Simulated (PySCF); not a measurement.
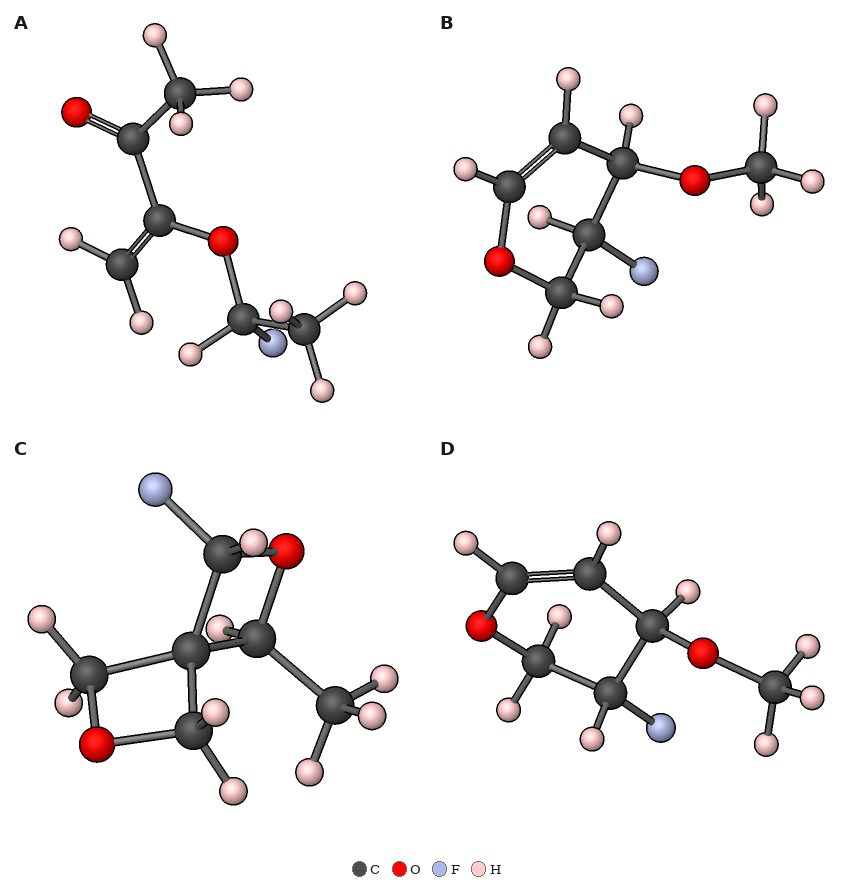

(Drawn from a calculation with PySCF.)

### Match each picture to its SMILES.
(1) C=C(O[C@H](C)F)C(C)=O
(2) C[C@@H]1O[C@@H](F)C12COC2
(3) CO[C@@H]1C=COC[C@H]1F
(4) CO[C@@H]1C=COC[C@@H]1F

A is (1), B is (4), C is (2), D is (3).

Time and hardware: 4 timed runs behind this (inputs of 18 atoms) took 5.3 to 9.5 min of wall time each, on one thread of Intel Xeon at 2.5 GHz. The hosts were shared, so the times are rough.
